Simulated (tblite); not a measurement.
## Run report: C2H5F2Si, geometry relaxation

The run: geometry relaxation of C2H5F2Si, multiplicity 2. Method and program: GFN2-xTB geometry optimisation, gas phase (tblite 0.8.0).

It belongs to a series of runs on one base structure; here: X = H replaced by CH2SiH3.

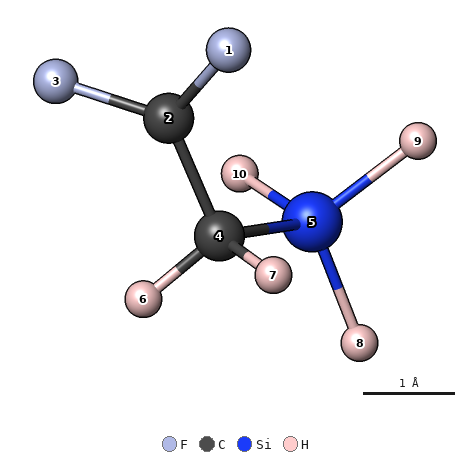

*The starting structure (ball-and-stick view, seen at a tilt; atoms are numbered from 1 in the order of the input).*

Bond lengths as drawn: C–C 1.48 Å, C–F 1.35 to 1.37 Å, C–H 1.09 to 1.10 Å, C–Si 1.86 Å and H–Si 1.48 Å.

### Results in brief

| quantity | value |
| --- | --- |
| outcome | converged |
| total energy | −488.5804 eV |
| hardware | 1 CPU thread, shared host |
| peak memory | 0.18 GiB |

### The input
```
{"job": {"kind": "relax", "xc": "GFN2-xTB", "basis": "xTB"}, "charge": 0, "multiplicity": 2}
F      2.224500     1.023500     0.094700
C      1.466700    -0.072200     0.312300
F      1.863800    -0.962300     1.272700
C      0.296000    -0.365600    -0.549400
Si    -1.294200     0.307900     0.131800
H      0.206900    -1.459600    -0.658900
H      0.484600     0.038300    -1.543600
H     -2.405800    -0.024300    -0.788500
H     -1.225200     1.785900     0.244000
H     -1.608500    -0.267100     1.462500
```

The first line tells a small driver script what to run in tblite; the rest is the geometry in Å.

Launched with:
```bash
OMP_NUM_THREADS=1 python <driver script> task.json out
```

### Log
```
step      E/eV     max force
  0    -488.24949    2.182
  1    -488.36672    0.796
  2    -488.39927    0.386
  3    -488.40986    0.389
  4    -488.41745    0.283
  5    -488.42039    0.105
  6    -488.42120    0.056
  7    -488.42151    0.055
  8    -488.42198    0.061
  9    -488.42248    0.065
 10    -488.42291    0.058
 11    -488.42329    0.066
 12    -488.42388    0.095
 13    -488.42559    0.204
 14    -488.41732    0.946
 15    -488.43126    0.364
 16    -488.43847    0.460
 17    -488.41088    0.900
 18    -488.45388    0.677
 19    -488.13067    3.082
 20    -488.47310    0.633
 21    -488.48477    0.628
 22    -488.50108    0.717
 23    -488.50906    0.921
 24    -488.51104    0.915
 25    -488.51475    0.901
 26    -488.51839    0.914
 27    -488.52554    0.974
 28    -488.52757    1.021
 29    -488.52844    1.003
 30    -488.52880    0.962
 31    -488.52883    0.943
 32    -488.52879    0.951
 33    -488.52901    0.918
 34    -488.52918    0.901
 35    -488.52985    0.861
 36    -488.53099    0.822
 37    -488.53335    0.774
 38    -488.53725    0.724
 39    -488.54294    0.666
 40    -488.54955    0.585
 41    -488.55604    0.477
 42    -488.56086    0.377
 43    -488.56418    0.344
 44    -488.56780    0.242
 45    -488.57160    0.136
 46    -488.57437    0.137
 47    -488.57617    0.152
 48    -488.57744    0.138
 49    -488.57861    0.083
 50    -488.57947    0.071
 51    -488.57978    0.039
 52    -488.57986    0.033
 53    -488.57993    0.028
 54    -488.58004    0.039
 55    -488.58016    0.041
 56    -488.58024    0.021
 57    -488.58028    0.018
 58    -488.58030    0.016
 59    -488.58033    0.025
 60    -488.58038    0.030
 61    -488.58043    0.022
 62    -488.58044    0.008
```

### Trajectory as extended XYZ (Å, eV, eV/Å), 22 of the 63 frames kept, from step=0 to step=62
```
10
Properties=species:S:1:pos:R:3:forces:R:3 step=0 energy=-488.24949
F     2.2245    1.0235    0.0947   -0.0370  -0.6710   0.4880
C     1.4667   -0.0722    0.3123   -0.6860  -0.4750  -0.2140
F     1.8638   -0.9623    1.2727    0.0410   1.0480  -0.7120
C     0.2960   -0.3656   -0.5494    1.7600  -0.8960  -0.2190
Si   -1.2942    0.3079    0.1318   -1.7890   0.9030   0.8630
H     0.2069   -1.4596   -0.6589    0.0840   0.3030   0.0880
H     0.4846    0.0383   -1.5436    0.0380   0.0890  -0.0090
H    -2.4058   -0.0243   -0.7885    0.2780  -0.0030   0.1070
H    -1.2252    1.7859    0.2440    0.0990  -0.3830  -0.0420
H    -1.6085   -0.2671    1.4625    0.2120   0.0870  -0.3500
10
Properties=species:S:1:pos:R:3:forces:R:3 step=3 energy=-488.40986
F     2.2249    0.9920    0.1202    0.1210  -0.0620   0.1860
C     1.4436   -0.0828    0.2995   -0.0790  -0.0050  -0.0830
F     1.8733   -0.9213    1.2522    0.1700   0.1360   0.0780
C     0.3299   -0.3856   -0.5589   -0.3770   0.0250  -0.0930
Si   -1.3457    0.3339    0.1550    0.0310  -0.0370  -0.0660
H     0.2116   -1.4603   -0.6557    0.0310  -0.1260   0.0030
H     0.4886    0.0431   -1.5450    0.0360   0.0440  -0.0540
H    -2.3982   -0.0258   -0.7874   -0.0630  -0.0400  -0.0750
H    -1.2194    1.7780    0.2430    0.0750   0.1320   0.0110
H    -1.5998   -0.2666    1.4544    0.0550  -0.0660   0.0930
10
Properties=species:S:1:pos:R:3:forces:R:3 step=6 energy=-488.42120
F     2.2324    0.9822    0.1378   -0.0120   0.0240   0.0140
C     1.4348   -0.0850    0.2924    0.0160   0.0020   0.0190
F     1.8859   -0.9042    1.2539   -0.0120   0.0050   0.0280
C     0.3120   -0.3873   -0.5657    0.0190   0.0010   0.0200
Si   -1.3527    0.3363    0.1545    0.0120  -0.0060  -0.0220
H     0.2138   -1.4686   -0.6560   -0.0250   0.0170  -0.0360
H     0.4904    0.0461   -1.5492   -0.0480  -0.0280  -0.0040
H    -2.4025   -0.0291   -0.7930   -0.0420  -0.0060  -0.0200
H    -1.2122    1.7855    0.2437    0.0420   0.0040   0.0030
H    -1.5932   -0.2713    1.4592    0.0500  -0.0120  -0.0020
10
Properties=species:S:1:pos:R:3:forces:R:3 step=9 energy=-488.42248
F     2.2312    0.9854    0.1422   -0.0340   0.0010   0.0180
C     1.4365   -0.0850    0.2940   -0.0020  -0.0150  -0.0280
F     1.8852   -0.9017    1.2593   -0.0270   0.0220   0.0080
C     0.3117   -0.3872   -0.5640    0.0360  -0.0140  -0.0150
Si   -1.3519    0.3355    0.1507   -0.0590   0.0210   0.0170
H     0.2102   -1.4674   -0.6614   -0.0030   0.0010   0.0060
H     0.4834    0.0423   -1.5504   -0.0020   0.0040   0.0060
H    -2.4089   -0.0301   -0.7960    0.0280   0.0190   0.0380
H    -1.2045    1.7865    0.2440    0.0230  -0.0460  -0.0080
H    -1.5841   -0.2737    1.4589    0.0390   0.0070  -0.0420
10
Properties=species:S:1:pos:R:3:forces:R:3 step=12 energy=-488.42388
F     2.2247    0.9895    0.1519   -0.0470   0.0350   0.0090
C     1.4385   -0.0885    0.2902    0.0420  -0.0480  -0.0710
F     1.8804   -0.8939    1.2677   -0.0540   0.0050   0.0230
C     0.3129   -0.3887   -0.5644   -0.0640   0.0080  -0.0130
Si   -1.3573    0.3369    0.1481    0.0780  -0.0250  -0.0050
H     0.2058   -1.4672   -0.6664    0.0130  -0.0240   0.0350
H     0.4755    0.0392   -1.5518    0.0420   0.0330  -0.0090
H    -2.4138   -0.0287   -0.7947   -0.0040   0.0150   0.0150
H    -1.1911    1.7825    0.2433    0.0010   0.0170  -0.0090
H    -1.5668   -0.2765    1.4538   -0.0060  -0.0170   0.0250
10
Properties=species:S:1:pos:R:3:forces:R:3 step=15 energy=-488.43126
F     2.1921    1.0077    0.1799   -0.0950   0.1150   0.0370
C     1.4540   -0.1081    0.2650    0.1510  -0.1810  -0.2630
F     1.8514   -0.8704    1.2942   -0.1280   0.0130   0.0790
C     0.3104   -0.3933   -0.5696   -0.0890   0.0430   0.0380
Si   -1.3641    0.3385    0.1428    0.3480  -0.0990  -0.0400
H     0.1959   -1.4704   -0.6723    0.0190  -0.0270   0.0290
H     0.4621    0.0376   -1.5563    0.0780   0.0250  -0.0310
H    -2.4234   -0.0190   -0.7828   -0.1410  -0.0230  -0.0990
H    -1.1525    1.7679    0.2382   -0.0330   0.2330   0.0030
H    -1.5170   -0.2857    1.4384   -0.1110  -0.0980   0.2450
10
Properties=species:S:1:pos:R:3:forces:R:3 step=18 energy=-488.45388
F     2.1360    1.0369    0.2235   -0.2690   0.0060   0.0250
C     1.4844   -0.1417    0.2226    0.4160  -0.1910  -0.2140
F     1.8009   -0.8329    1.3349   -0.2800   0.0990  -0.0670
C     0.3080   -0.4001   -0.5772   -0.1040   0.0540   0.0380
Si   -1.3689    0.3397    0.1351    0.6570  -0.1620  -0.0110
H     0.1804   -1.4751   -0.6814    0.0340  -0.0330   0.0130
H     0.4422    0.0347   -1.5636    0.1320   0.0040  -0.0640
H    -2.4405   -0.0038   -0.7649   -0.2700  -0.0650  -0.2110
H    -1.0928    1.7485    0.2302   -0.0800   0.4610   0.0200
H    -1.4409   -0.3017    1.4183   -0.2360  -0.1730   0.4720
10
Properties=species:S:1:pos:R:3:forces:R:3 step=21 energy=-488.48477
F     2.1024    1.0435    0.2317   -0.0600   0.2960   0.0730
C     1.5090   -0.1560    0.2056    0.0020  -0.3130  -0.5450
F     1.7689   -0.8203    1.3390   -0.1500  -0.0430   0.2370
C     0.3123   -0.4022   -0.5807   -0.0200   0.0450   0.0550
Si   -1.3574    0.3376    0.1371    0.5920  -0.1460  -0.0390
H     0.1785   -1.4767   -0.6794    0.0390  -0.0370  -0.0390
H     0.4446    0.0363   -1.5656    0.1140  -0.0370  -0.0850
H    -2.4428    0.0035   -0.7556   -0.2030  -0.0600  -0.1730
H    -1.0804    1.7467    0.2268   -0.0780   0.4630   0.0330
H    -1.4263   -0.3076    1.4185   -0.2360  -0.1690   0.4830
10
Properties=species:S:1:pos:R:3:forces:R:3 step=24 energy=-488.51104
F     2.0352    1.0579    0.2527    0.1880   0.5820   0.0780
C     1.5466   -0.1796    0.1770   -0.5120  -0.3100  -0.6920
F     1.7054   -0.7920    1.3506    0.0100  -0.2300   0.5170
C     0.3240   -0.4098   -0.5910    0.0190   0.0040   0.0060
Si   -1.3345    0.3342    0.1400    0.5350  -0.1220  -0.0390
H     0.1747   -1.4816   -0.6823    0.0600  -0.0760  -0.1170
H     0.4460    0.0347   -1.5733    0.1140  -0.0870  -0.1490
H    -2.4452    0.0172   -0.7363   -0.1000  -0.0590  -0.1240
H    -1.0512    1.7437    0.2214   -0.0790   0.4430   0.0510
H    -1.3921   -0.3201    1.4188   -0.2360  -0.1450   0.4690
10
Properties=species:S:1:pos:R:3:forces:R:3 step=27 energy=-488.52554
F     1.9376    1.0909    0.2901    0.2470   0.5990   0.0240
C     1.5405   -0.1777    0.1771   -0.5950  -0.3040  -0.7090
F     1.6119   -0.7509    1.3803    0.0590  -0.3030   0.5160
C     0.3416   -0.4353   -0.6279   -0.1410   0.0970   0.1100
Si   -1.2900    0.3320    0.1475    0.4970  -0.1580  -0.1130
H     0.1806   -1.5051   -0.7188    0.1380  -0.0570  -0.0810
H     0.4504    0.0108   -1.6102    0.1950  -0.0820  -0.1200
H    -2.4227    0.0317   -0.7025   -0.1490  -0.0740  -0.1660
H    -1.0033    1.7418    0.2213   -0.0460   0.4160   0.0620
H    -1.3376   -0.3337    1.4206   -0.2040  -0.1350   0.4770
10
Properties=species:S:1:pos:R:3:forces:R:3 step=30 energy=-488.52880
F     1.9199    1.1004    0.2979    0.2000   0.5700   0.0300
C     1.5201   -0.1679    0.1873   -0.4650  -0.3590  -0.7620
F     1.5951   -0.7446    1.3890    0.0230  -0.2710   0.4810
C     0.3350   -0.4388   -0.6354   -0.0300   0.0690   0.0860
Si   -1.2839    0.3309    0.1458    0.4850  -0.1550  -0.0890
H     0.1904   -1.5118   -0.7320    0.1090  -0.0100  -0.0270
H     0.4568    0.0004   -1.6208    0.1760  -0.0520  -0.0570
H    -2.4161    0.0316   -0.6979   -0.2330  -0.0800  -0.2070
H    -0.9881    1.7381    0.2243   -0.0500   0.4300   0.0550
H    -1.3204   -0.3338    1.4194   -0.2140  -0.1420   0.4900
10
Properties=species:S:1:pos:R:3:forces:R:3 step=32 energy=-488.52879
F     1.9162    1.1015    0.2983    0.2070   0.5710   0.0340
C     1.5194   -0.1677    0.1872   -0.4650  -0.3520  -0.7510
F     1.5916   -0.7438    1.3893    0.0290  -0.2690   0.4840
C     0.3350   -0.4389   -0.6359   -0.0260   0.0640   0.0810
Si   -1.2836    0.3304    0.1453    0.4800  -0.1520  -0.0880
H     0.1920   -1.5118   -0.7321    0.1010  -0.0220  -0.0310
H     0.4585   -0.0001   -1.6209    0.1700  -0.0480  -0.0680
H    -2.4169    0.0317   -0.6979   -0.2240  -0.0770  -0.2000
H    -0.9856    1.7373    0.2246   -0.0540   0.4270   0.0540
H    -1.3178   -0.3339    1.4195   -0.2170  -0.1410   0.4850
10
Properties=species:S:1:pos:R:3:forces:R:3 step=35 energy=-488.52985
F     1.9285    1.0968    0.2952    0.1770   0.5190   0.0120
C     1.5202   -0.1702    0.1848   -0.4410  -0.3050  -0.6740
F     1.6034   -0.7470    1.3874    0.0070  -0.2570   0.4210
C     0.3283   -0.4352   -0.6308    0.0910   0.0220   0.0440
Si   -1.2848    0.3322    0.1462    0.4380  -0.1380  -0.0640
H     0.1890   -1.5077   -0.7316    0.0760  -0.0510  -0.0100
H     0.4536   -0.0008   -1.6170    0.1670  -0.0130  -0.0860
H    -2.4146    0.0312   -0.6989   -0.2490  -0.0820  -0.2180
H    -0.9914    1.7390    0.2241   -0.0470   0.4530   0.0600
H    -1.3232   -0.3337    1.4181   -0.2190  -0.1480   0.5140
10
Properties=species:S:1:pos:R:3:forces:R:3 step=38 energy=-488.53725
F     1.9560    1.0770    0.2765    0.1960   0.5370  -0.0110
C     1.5310   -0.1852    0.1696   -0.3910  -0.2370  -0.5620
F     1.6264   -0.7580    1.3738    0.0020  -0.2850   0.4120
C     0.3202   -0.4289   -0.6202    0.1520  -0.0410  -0.0400
Si   -1.2741    0.3449    0.1644    0.2730  -0.1080  -0.0420
H     0.1724   -1.4966   -0.7329    0.0330  -0.1680   0.0480
H     0.4347   -0.0051   -1.6098    0.1870   0.0930  -0.1590
H    -2.3905    0.0337   -0.6947   -0.2790  -0.0860  -0.2390
H    -1.0172    1.7612    0.2239   -0.0050   0.3930   0.0960
H    -1.3500   -0.3383    1.4268   -0.1680  -0.0980   0.4970
10
Properties=species:S:1:pos:R:3:forces:R:3 step=41 energy=-488.55604
F     1.9809    1.0551    0.2336    0.1900   0.3880   0.0670
C     1.5357   -0.2057    0.1448   -0.2090  -0.1660  -0.3950
F     1.6349   -0.7836    1.3505    0.0440  -0.1500   0.3270
C     0.3165   -0.4299   -0.6210   -0.1180   0.0170  -0.0280
Si   -1.2669    0.3705    0.2041    0.2370  -0.1830  -0.1820
H     0.1504   -1.4970   -0.7278    0.0000  -0.1020   0.0320
H     0.4232   -0.0032   -1.6120    0.1220   0.0600  -0.1050
H    -2.3574    0.0356   -0.6975   -0.1650  -0.0150  -0.0780
H    -1.0358    1.8057    0.2400   -0.0050   0.0690   0.1280
H    -1.3724   -0.3428    1.4628   -0.0950   0.0820   0.2340
10
Properties=species:S:1:pos:R:3:forces:R:3 step=44 energy=-488.56780
F     1.9781    1.0634    0.2270    0.0180   0.0060   0.0710
C     1.5206   -0.2030    0.1415   -0.0660  -0.0590  -0.1500
F     1.6207   -0.7889    1.3526    0.0100   0.0530   0.0190
C     0.3068   -0.4348   -0.6346    0.0550   0.0240   0.0200
Si   -1.2696    0.3644    0.1978    0.2070  -0.1030  -0.0710
H     0.1482   -1.5092   -0.7241    0.0200   0.0730  -0.0560
H     0.4347    0.0013   -1.6239    0.0260  -0.0840   0.0050
H    -2.3680    0.0363   -0.7043   -0.0910   0.0170   0.0120
H    -1.0124    1.7996    0.2658   -0.0580  -0.0200   0.0660
H    -1.3502   -0.3245    1.4797   -0.1210   0.0930   0.0830
10
Properties=species:S:1:pos:R:3:forces:R:3 step=47 energy=-488.57617
F     1.9954    1.0514    0.2173   -0.0140  -0.0210   0.0010
C     1.5278   -0.2121    0.1248    0.0580  -0.0070   0.0160
F     1.6267   -0.7917    1.3403    0.0020   0.0090  -0.0070
C     0.3079   -0.4354   -0.6409    0.0670  -0.0060  -0.0080
Si   -1.2504    0.3565    0.1979   -0.1310   0.0480   0.0600
H     0.1341   -1.5066   -0.7254    0.0670   0.0110  -0.0810
H     0.4332   -0.0019   -1.6303    0.0160  -0.0720  -0.0400
H    -2.3642    0.0441   -0.6961   -0.0270  -0.0020   0.0190
H    -1.0274    1.7949    0.2920    0.0070   0.0060   0.0230
H    -1.3743   -0.2946    1.4980   -0.0450   0.0360   0.0180
10
Properties=species:S:1:pos:R:3:forces:R:3 step=50 energy=-488.57947
F     2.0037    1.0451    0.2134    0.0270   0.0660  -0.0010
C     1.5353   -0.2156    0.1203    0.0030  -0.0270  -0.0400
F     1.6323   -0.7933    1.3347    0.0100  -0.0360   0.0600
C     0.3142   -0.4351   -0.6433   -0.0670   0.0100   0.0110
Si   -1.2558    0.3572    0.2032   -0.0100   0.0060  -0.0150
H     0.1407   -1.5047   -0.7359    0.0390  -0.0350  -0.0190
H     0.4380   -0.0119   -1.6375    0.0060   0.0090  -0.0100
H    -2.3682    0.0450   -0.6930   -0.0120  -0.0050   0.0170
H    -1.0359    1.7956    0.3055    0.0190   0.0070   0.0010
H    -1.3954   -0.2776    1.5100   -0.0140   0.0050  -0.0040
10
Properties=species:S:1:pos:R:3:forces:R:3 step=53 energy=-488.57993
F     2.0030    1.0474    0.2143   -0.0020   0.0030   0.0000
C     1.5338   -0.2146    0.1214   -0.0190  -0.0040  -0.0130
F     1.6315   -0.7935    1.3369    0.0020  -0.0010   0.0010
C     0.3115   -0.4352   -0.6436    0.0190  -0.0110   0.0030
Si   -1.2589    0.3570    0.2011    0.0270  -0.0040  -0.0060
H     0.1460   -1.5068   -0.7391    0.0160  -0.0050  -0.0030
H     0.4396   -0.0132   -1.6386   -0.0080   0.0120   0.0130
H    -2.3725    0.0444   -0.6920   -0.0210  -0.0030   0.0070
H    -1.0310    1.7934    0.3077    0.0100   0.0200  -0.0090
H    -1.3942   -0.2744    1.5093   -0.0230  -0.0070   0.0060
10
Properties=species:S:1:pos:R:3:forces:R:3 step=56 energy=-488.58024
F     2.0025    1.0475    0.2138   -0.0060  -0.0030   0.0000
C     1.5340   -0.2150    0.1212   -0.0090   0.0010   0.0020
F     1.6321   -0.7939    1.3367    0.0070   0.0010  -0.0020
C     0.3118   -0.4375   -0.6431    0.0200  -0.0010  -0.0050
Si   -1.2574    0.3578    0.1997    0.0000  -0.0080   0.0080
H     0.1524   -1.5100   -0.7419   -0.0040   0.0100  -0.0010
H     0.4370   -0.0102   -1.6360    0.0030   0.0010  -0.0030
H    -2.3768    0.0444   -0.6864   -0.0070   0.0040  -0.0020
H    -1.0268    1.7946    0.3063    0.0090   0.0020  -0.0140
H    -1.3999   -0.2730    1.5071   -0.0110  -0.0070   0.0170
10
Properties=species:S:1:pos:R:3:forces:R:3 step=59 energy=-488.58033
F     2.0015    1.0472    0.2137    0.0050   0.0200   0.0030
C     1.5343   -0.2151    0.1213   -0.0020  -0.0050  -0.0130
F     1.6329   -0.7937    1.3364    0.0060  -0.0080   0.0140
C     0.3134   -0.4380   -0.6436   -0.0230   0.0090   0.0060
Si   -1.2575    0.3571    0.2006    0.0070  -0.0070  -0.0010
H     0.1532   -1.5098   -0.7428   -0.0030  -0.0020  -0.0030
H     0.4371   -0.0095   -1.6361    0.0080   0.0010  -0.0030
H    -2.3783    0.0451   -0.6850    0.0010   0.0040   0.0010
H    -1.0249    1.7944    0.3044    0.0070  -0.0080  -0.0100
H    -1.4028   -0.2731    1.5086   -0.0050  -0.0020   0.0070
10
Properties=species:S:1:pos:R:3:forces:R:3 step=62 energy=-488.58044
F     1.9990    1.0488    0.2147    0.0020   0.0060   0.0040
C     1.5334   -0.2145    0.1220    0.0030   0.0040  -0.0040
F     1.6341   -0.7936    1.3371   -0.0010  -0.0010  -0.0060
C     0.3128   -0.4378   -0.6438   -0.0050  -0.0030   0.0040
Si   -1.2576    0.3550    0.2014    0.0000   0.0010   0.0000
H     0.1541   -1.5097   -0.7447   -0.0030  -0.0050  -0.0040
H     0.4378   -0.0080   -1.6360    0.0020  -0.0020   0.0070
H    -2.3809    0.0470   -0.6825    0.0030  -0.0010  -0.0010
H    -1.0186    1.7914    0.2991    0.0010  -0.0020   0.0000
H    -1.4053   -0.2740    1.5101    0.0000   0.0030  -0.0010
```

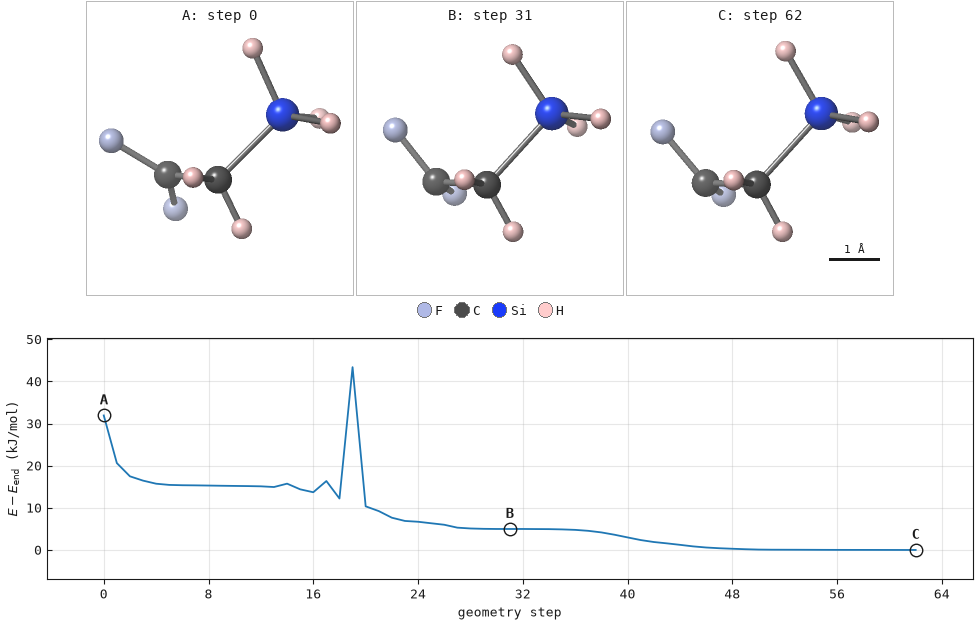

*Frames of the relaxation (ball-and-stick view, seen at a tilt) above the curves, on which the letters mark them (steps are counted from 0).*

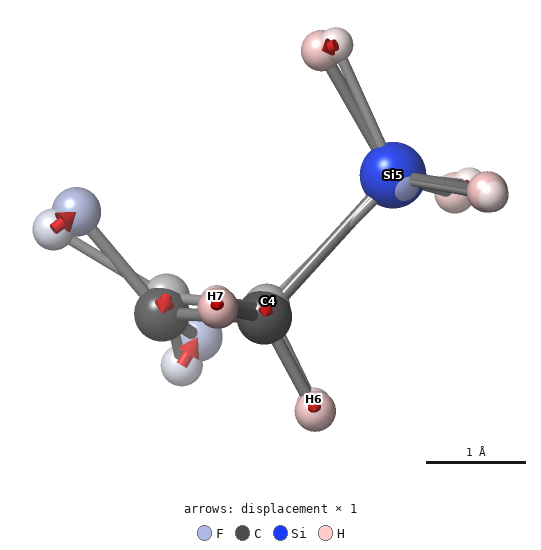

*Start (faint) and end (solid) with the displacements as red arrows, at true length (ball-and-stick view, seen at a tilt). The two geometries are laid on each other by the best rigid fit.*

The atom that moves furthest after the best rigid fit is F3 (0.33 Å). Largest moves by element: F 0.33 Å, C 0.21 Å, H 0.18 Å, Si 0.06 Å. Among the contacts that change: C4–Si5 1.856 → 1.952 Å, C2–C4 1.483 → 1.458 Å, Si5–H10 1.483 → 1.460 Å, C2–F3 1.368 → 1.350 Å. Among the angles that change: F1–C2–F3 118.6° → 108.3°, C4–Si5–H10 111.7° → 107.1°, H8–Si5–H9 107.8° → 111.9°. Over 62 geometry steps the energy falls by 31.9 kJ/mol. The largest force component goes from 1.8 to 0.007 eV/Å. (Atoms are counted from 1 in the order of the input.)

The GFN2-xTB geometry optimisation behind this (10 atoms in its input) took 0.24 s of wall time on one thread of Arm Neoverse V1. The machine was shared with other jobs.
